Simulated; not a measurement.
Exact exchange and the vertical energy of the triplet above the singlet of C3H7F (1-fluoropropane)

C3H7F: 11 atoms, total charge 0, spin state singlet. SMILES: `CCCF`. The shape is that of a PBE0-D4/def2-TZVP optimisation. This is one conformer, not always the lowest.

The vertical energy of the triplet above the singlet y, in eV, basis 6-31G(d); a is the functional's share of exact exchange. Programs: an electronic-structure code.

| functional | program | a | y (eV) |
| --- | --- | --- | --- |
| BLYP | unnamed code | 0 | 9.17 |
| PBE | unnamed code | 0 | 9.18 |
| B3LYP | unnamed code | 0.2 | 9.78 |
| r2SCAN0 | unnamed code | 0.25 | 10.07 |
| PBE0 | unnamed code | 0.25 | ? |
| BHLYP | unnamed code | 0.5 | 10.47 |

Problem. Fit y = c + s·a to the known rows and predict PBE0.

Solution. 
1. Means of the 5 rows: a = 0.1900, y = 9.734.
2. Σ(Δa)² = 0.172, Σ(Δa·Δy) = 0.4612, so the slope is 0.4612/0.172 = 2.6814.
3. Intercept: 9.734 − (2.6814) × 0.1900 = 9.225. The largest residual of the fit is 0.17.
4. PBE0: 9.225 + (2.6814) × 0.25 = 9.90 eV.

The run gave 9.89 eV, so the prediction is off by +0.01 eV, within the largest residual.

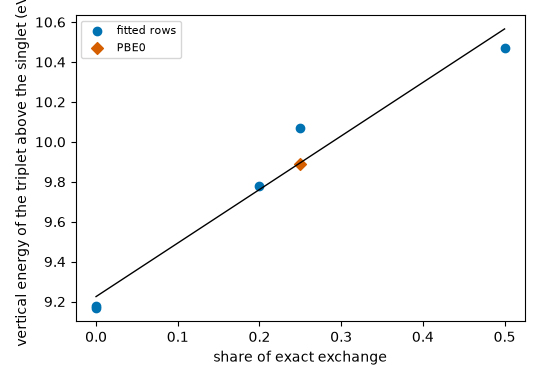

The fitted line, with the withheld row.

Cost: 12 timed runs behind this (inputs of 11 atoms) needed 5.1 s to 2.7 min of wall time each (median 22 s), on one thread of Arm Neoverse V1. Launch command of the longest: `dft run job.yaml --threads 1 --pin off --max-ram 3480MiB --events-out events.jsonl --progress --plain --runs-dir runs`. The hosts were shared, so the times are rough. The program was a development build.
